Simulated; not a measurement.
```xyz
12

Al    0.1595   -2.2211    0.7478
N    -1.3938    0.2520   -0.5329
F     0.1624   -3.2029   -0.6017
F    -0.8501   -2.5260    2.0414
H     1.4761    0.9364    0.2711
F     1.4865   -1.1261    0.9742
H    -0.6057    0.9097   -0.4892
N     1.4508    1.9020   -0.0737
H    -2.1996    0.6941   -0.0699
H    -1.6371    0.1200   -1.5233
H     1.3086    1.8808   -1.0914
H     0.6422    2.3810    0.3478
```

Not at a stationary point (largest force 1.7 eV/Å).

The calculation used RKS revPBE-D4/def2-SVP.

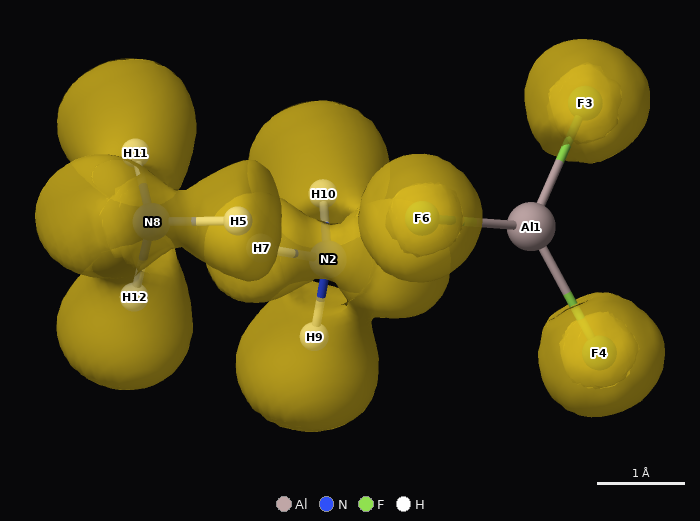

AlF₃···NH₃···NH₃. Isosurface of the ELF at 0.8 (yellow), seen from one side. Core shells and regions of very low density are left out.

### Where are the electrons localised?

The surface consists of three regions wrapped around F (the valence shell of each) and two joined regions spread over several atoms (H, N), in which their bonds and any lone pairs are merged.

Values along some short contacts:
N8···H7 (2.32 Å): the ELF dips to about 0.10 between them; by its geometry a hydrogen bond between the two molecules, with no shared pair. Al–F (1.67 Å): the ELF peaks at about 0.85 in the valence shell of F, 0.5 Å from its nucleus, and is about 0.25 at the midpoint.

The revPBE-D4/def2-SVP relaxation behind this (12 atoms in its input) took 20 s of wall time on 2 threads of Arm Neoverse V2, with a peak memory of 0.14 GiB. The command was `dft run input.yaml --threads 2 --pin off --max-ram 3072MiB --backend cpu --events-out ev --progress --plain --runs-dir out`. The host was shared with other jobs. The program was a development build.
